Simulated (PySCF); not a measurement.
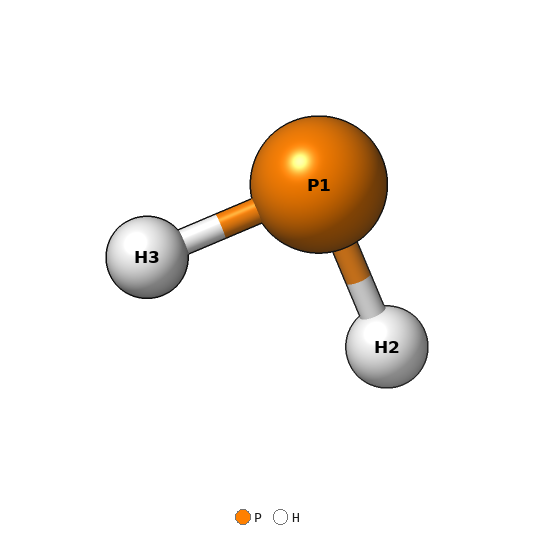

Charge −1, singlet. The computed structure is the end point of a GFN2-xTB optimisation. No frequency run is at hand to confirm it as a minimum. Properties computed with B3LYP/pcJ-1 indirect spin-spin coupling, non-relativistic, gas phase (PySCF 2.14.0). Isotopes: 1H, 31P.

Give the spin–spin coupling constants of these pairs, with the number of bonds between them: P1/H2, P1/H3, H2/H3.

| pair | bonds apart | J (Hz) |
| --- | --- | --- |
| P1, H2 | 1 | 174.7 |
| P1, H3 | 1 | 174.5 |
| H2, H3 | 2 | −8.9 |

The geometry is semi-empirical. Around P such bond lengths and angles can be off by a tenth of an ångström or more and by several degrees, and values that hang on the shape move with them.

The B3LYP/pcJ-1 indirect spin-spin coupling run behind this (3 atoms in its input) took 0.67 s of wall time on one thread of Arm Neoverse V1, with a peak memory of 0.25 GiB. The host was shared with other jobs.
